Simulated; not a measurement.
# Na interstitial in InP: how the atoms around it move

A Na interstitial in InP, a crystal with space group F4̄3m: charge state +1, in a supercell of 55 atoms. The atoms were relaxed with r²SCAN.

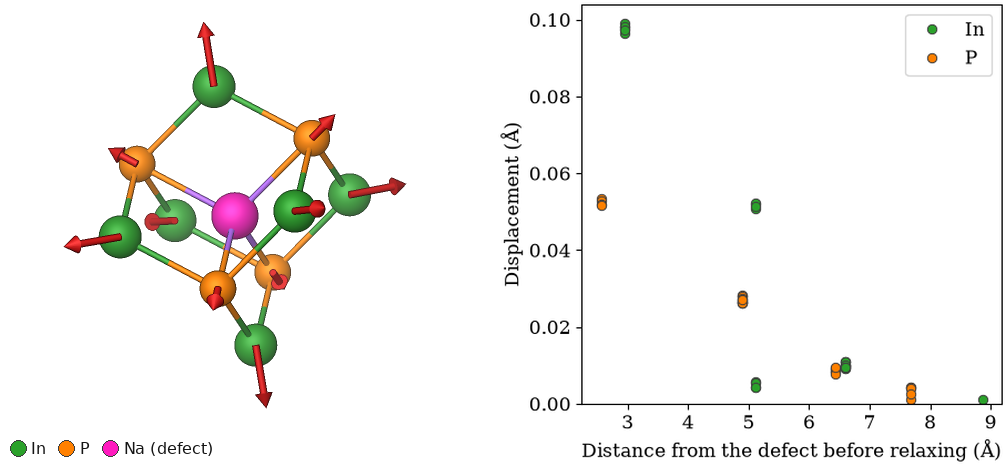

Left: the surroundings of the defect before relaxing, with arrows 15 times as long as the displacements. Right: how far each other atom moves.

The nearest neighbours of the Na atom are four P. Their distance from it grows from 2.56 to 2.61 Å on average. The largest displacement of another atom is 0.10 Å; beyond 6.3 Å, half the shortest distance between a defect and its periodic image, no atom moves by more than 0.02 Å.

Cost of the run (relaxation of atoms, r2SCAN, NaIn27P27, 55 atoms, charge +1, k-mesh 2×2×2, cutoff 500 eV): 11 min of wall time on 4 threads of Arm Neoverse V1, shared host.
